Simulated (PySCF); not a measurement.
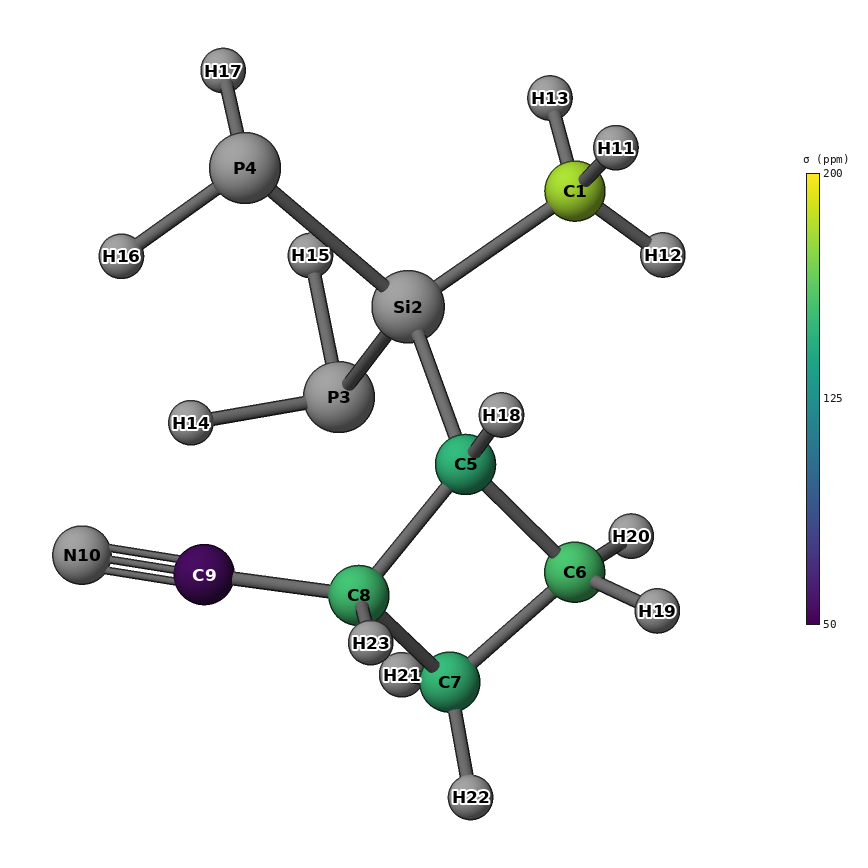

Atoms are coloured by their isotropic NMR shieldings (C only, the others grey). The computed structure is the end point of a PBE0-D3(BJ)/def2-SVP optimisation. No frequency run is at hand to confirm it as a minimum. Level of theory: GIAO PBE/pcSseg-1 NMR shielding, non-relativistic, gas phase (PySCF 2.14.0).

**Which C atom is the most shielded (lowest chemical shift)?**

C1 (180.6 ppm).

**Which C atom is the least shielded (highest chemical shift)?**

C9 (55.3 ppm).

**How wide is the range of C shifts?**

125.3 ppm.

List the isotropic NMR shieldings of the C atoms.

```
atom  σ (ppm)
  C1    180.6
  C5    148.7
  C6    156.7
  C7    150.7
  C8    154.5
  C9     55.3
```

Timing: the PBE/pcSseg-1 NMR shielding run behind this (23 atoms in its input) needed 1.7 min (wall time) on one thread (processor not recorded).
